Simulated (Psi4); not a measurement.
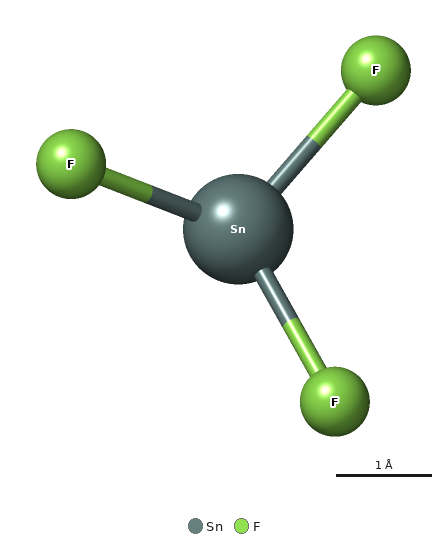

Fig. 1: The structure (ball-and-stick view, seen at a tilt). Sticks mark near contacts.

## Run report: SnF₃ (charge −1), stability calculation

SnF₃, charge −1, computed with HF/def2-SVP, RHF, core potentials def2 (Psi4 1.11).

The geometry comes from this level: GFN2-xTB.

### Input (f3sn.dat)
```
memory 1.6 GB

molecule {
  -1 1
  Sn    -0.003600     0.003250     0.470980
  F      2.168720    -0.038430    -0.140950
  F     -1.050450     1.893510    -0.178070
  F     -1.114670    -1.858330    -0.151950
}

set {
  basis def2-SVP
  reference rhf
  scf_type pk
  stability_analysis check
}

energy("hf")
print_variables()
```

Launch command:
```bash
psi4 f3sn.dat f3sn.out -n 1
```

### Log
```
Psi4 1.11 release

   => Loading Basis Set <=

    Name: DEF2-SVP
    Role: ORBITAL
    Keyword: BASIS

    !!!  WARNING: ECP capability is in beta. Please check occupations closely.  !!!

         ---------------------------------------------------------
                                   SCF
                              RHF Reference
                        1 Threads,   1525 MiB Core
         ---------------------------------------------------------

  ==> Geometry <==

    Molecular point group: c1
    Full point group: C1

    Geometry (in Angstrom), charge = -1, multiplicity = 1:

       Center              X                  Y                   Z               Mass
    ------------   -----------------  -----------------  -----------------  -----------------
         SN          -0.001546529165     0.001396172163     0.202327899974   119.902201630000
         F            2.170773470835    -0.040283827837    -0.409602100026    18.998403162730
         F           -1.048396529165     1.891656172163    -0.446722100026    18.998403162730
         F           -1.112616529165    -1.860183827837    -0.420602100026    18.998403162730

  Running in c1 symmetry.

  Rotational constants: A =      0.11314  B =      0.11301  C =      0.06297 [cm^-1]
  Rotational constants: A =   3391.97761  B =   3387.90489  C =   1887.91082 [MHz]
  Nuclear repulsion =  173.566244298710757

  Charge       = -1
  Multiplicity = 1
  Electrons    = 50
  Nalpha       = 25
  Nbeta        = 25

  ==> Algorithm <==

  SCF Algorithm Type is PK.
  DIIS enabled.
  MOM disabled.
  Fractional occupation disabled.
  Guess Type is SAD.
  Energy threshold   = 1.00e-06
  Density threshold  = 1.00e-06
  Integral threshold = 1.00e-12

  ==> Primary Basis <==

  Basis Set: DEF2-SVP
    Blend: DEF2-SVP
    Number of shells: 28
    Number of basis functions: 68
    Number of Cartesian functions: 73
    Spherical Harmonics?: true
    Max angular momentum: 2

  Core potential: DEF2-SVP
    Number of shells: 4
    Number of ECP primitives: 18
    Number of ECP core electrons: 28
    Max angular momentum: 3

  ==> Integral Setup <==

  Using in-core PK algorithm.
   Calculation information:
      Number of atoms:                   4
      Number of AO shells:              28
      Number of primitives:             59
      Number of atomic orbitals:        73
      Number of basis functions:        68

      Integral cutoff                 1.00e-12
      Number of threads:                 1

  Performing in-core PK
  Using 5506062 doubles for integral storage.
  We computed 61789 shell quartets total.
  Whereas there are 82621 unique shell quartets.

  ==> DiskJK: Disk-Based J/K Matrices <==

    J tasked:                  Yes
    K tasked:                  Yes
    wK tasked:                  No
    Memory [MiB]:             1144
    Schwarz Cutoff:          1E-12

  Minimum eigenvalue in the overlap matrix is 7.2312896165E-02.
  Reciprocal condition number of the overlap matrix is 2.4514197028E-02.
    Using symmetric orthogonalization.

  ==> Pre-Iterations <==

  SCF Guess: Superposition of Atomic Densities via on-the-fly atomic UHF (no occupation information).

   -------------------------
    Irrep   Nso     Nmo
   -------------------------
     A         68      68
   -------------------------
    Total      68      68
   -------------------------

  ==> Iterations <==

                        Total Energy        Delta E     RMS |[F,P]|

   @RHF iter SAD:  -508.28751869567236   -5.08288e+02   0.00000e+00
   @RHF iter   1:  -511.28745871833922   -2.99994e+00   1.10681e-02 ADIIS/DIIS
   @RHF iter   2:  -511.40141259109237   -1.13954e-01   8.29188e-03 ADIIS/DIIS
   @RHF iter   3:  -511.49988671214635   -9.84741e-02   4.47397e-04 ADIIS/DIIS
   @RHF iter   4:  -511.50099529534350   -1.10858e-03   2.14188e-04 ADIIS/DIIS
   @RHF iter   5:  -511.50140406691935   -4.08772e-04   6.44754e-05 DIIS
   @RHF iter   6:  -511.50145746123513   -5.33943e-05   1.48184e-05 DIIS
   @RHF iter   7:  -511.50146010455660   -2.64332e-06   2.68318e-06 DIIS
   @RHF iter   8:  -511.50146013124913   -2.66925e-08   1.20958e-06 DIIS
   @RHF iter   9:  -511.50146013492207   -3.67294e-09   2.11988e-07 DIIS
  Energy and wave function converged.

    SO Integrals not on disk. Computing...done.
	Presorting SO-basis two-electron integrals.
	Sorting File: SO Ints (nn|nn) nbuckets = 1
	Constructing frozen core operators
	Starting first half-transformation.
	Sorting half-transformed integrals.
	First half integral transformation complete.
	Starting second half-transformation.
	Two-electron integral transformation complete.
	Starting first half-transformation.
	Sorting half-transformed integrals.
	First half integral transformation complete.
	Starting second half-transformation.
	Two-electron integral transformation complete.
    Lowest singlet (RHF->RHF) stability eigenvalues:
       A 0.197704         A 0.255298         A 0.255319         A 0.296087
       A 0.305194

    Lowest triplet (RHF->UHF) stability eigenvalues:
       A 0.059801         A 0.104472         A 0.104505         A 0.216628
       A 0.216815

  ==> Post-Iterations <==

    Orbital Energies [Eh]
    ---------------------

    Doubly Occupied:

       1A    -25.977541     2A    -25.977414     3A    -25.977134
       4A     -5.723922     5A     -3.911090     6A     -3.909303
       7A     -3.909302     8A     -1.222389     9A     -1.222128
      10A     -1.218122    11A     -1.173985    12A     -1.173976
      13A     -1.171709    14A     -1.163506    15A     -1.163501
      16A     -0.442105    17A     -0.361738    18A     -0.361579
      19A     -0.349147    20A     -0.343333    21A     -0.343260
      22A     -0.337140    23A     -0.335449    24A     -0.335287
      25A     -0.181865

    Virtual:

      26A      0.207616    27A      0.275632    28A      0.275652
      29A      0.448957    30A      0.529344    31A      0.567547
      32A      0.567598    33A      0.708582    34A      0.708599
      35A      0.727488    36A      0.855171    37A      0.855435
      38A      1.706613    39A      1.725270    40A      1.725365
      41A      1.726787    42A      1.758857    43A      1.758977
      44A      1.799289    45A      1.826471    46A      1.826499
      47A      2.012154    48A      2.147105    49A      2.147213
      50A      3.744650    51A      3.752570    52A      3.752612
      53A      3.756358    54A      3.757274    55A      3.757485
      56A      3.757697    57A      3.758510    58A      3.759155
      59A      3.759344    60A      3.775021    61A      3.778919
      62A      3.778933    63A      3.836371    64A      3.836380
      65A     15.116061    66A     15.546603    67A     15.547767
      68A     52.352364

    Final Occupation by Irrep:
              A
    DOCC [    25 ]
    NA   [    25 ]
    NB   [    25 ]

  @RHF Final Energy:  -511.50146013492207

   => Energetics <=

    Nuclear Repulsion Energy =            173.5662442987107568
    One-Electron Energy =               -1153.5635421321740068
    Two-Electron Energy =                 468.4958376985411519
    Total Energy =                       -511.5014601349220698

Computation Completed

Properties will be evaluated at   0.000000,   0.000000,   0.000000 [a0]

Properties computed using the SCF density matrix

 Multipole Moments:

 ------------------------------------------------------------------------------------
     Multipole            Electronic (a.u.)      Nuclear  (a.u.)        Total (a.u.)
 ------------------------------------------------------------------------------------

 L = 1.  Multiply by 2.5417464519 to convert [e a0] to [Debye]
 Dipole X            :         -0.1119782            0.1017052           -0.0102730
 Dipole Y            :          0.0977843           -0.0918172            0.0059671
 Dipole Z            :         14.2937431          -13.3057939            0.9879492
 Magnitude           :                                                    0.9880207

 ------------------------------------------------------------------------------------

	total time  =          4 seconds =       0.07 minutes

  Variable Map:
  ----------------------------------------------------------------------------
  "CURRENT ENERGY"           =>    -511.501460134922
  "CURRENT REFERENCE ENERGY" =>    -511.501460134922
  "DD SOLVATION ENERGY"      =>       0.000000000000
  "HF KINETIC ENERGY"        =>     380.340510136795
  "HF POTENTIAL ENERGY"      =>    -891.841970271717
  "HF TOTAL ENERGY"          =>    -511.501460134922
  "HF VIRIAL RATIO"          =>       2.344851380546
  "NUCLEAR REPULSION ENERGY" =>     173.566244298711
  "ONE-ELECTRON ENERGY"      =>   -1153.563542132174
  "PCM POLARIZATION ENERGY"  =>       0.000000000000
  "PE ENERGY"                =>       0.000000000000
  "SCF ITERATION ENERGY"     =>    -511.501460134922
  "SCF ITERATIONS"           =>       9.000000000000
  "SCF TOTAL ENERGY"         =>    -511.501460134922
  "TWO-ELECTRON ENERGY"      =>     468.495837698541

  Array Variable Map:
  ----------------------------------------------------------------------------
  "CURRENT DIPOLE"           =>      -0.010272991281 ... 0.987949236440 1 by 3
  "SCF DIPOLE"               =>      -0.010272991281 ... 0.987949236440 1 by 3
  "SCF TOTAL ENERGIES"       =>    -508.287518695672 ... -511.501460134922 1 by 10

    Psi4 run time: 0:00:03.60
```

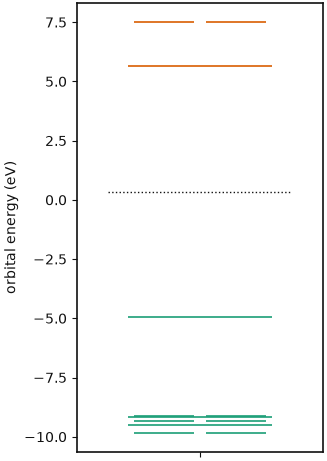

Fig. 2: Orbital energies near the frontier; the dotted line parts filled from empty levels, and levels within 0.02 eV of each other stand side by side. Highest filled −4.95 eV, lowest empty 5.65 eV, 10.60 eV apart.

### Summary

```json
{"quantity": "outcome", "value": "converged"}
{"quantity": "total energy", "value": "−511.501460 hartree"}
{"quantity": "basis functions", "value": "68"}
{"quantity": "HOMO", "value": "−4.95 eV"}
{"quantity": "LUMO", "value": "5.65 eV"}
{"quantity": "hardware", "value": "1 thread of AMD EPYC (Zen 3), 24 GiB of memory available, shared host"}
{"quantity": "wall time", "value": "5.1 s"}
{"quantity": "peak memory", "value": "0.33 GiB"}
```
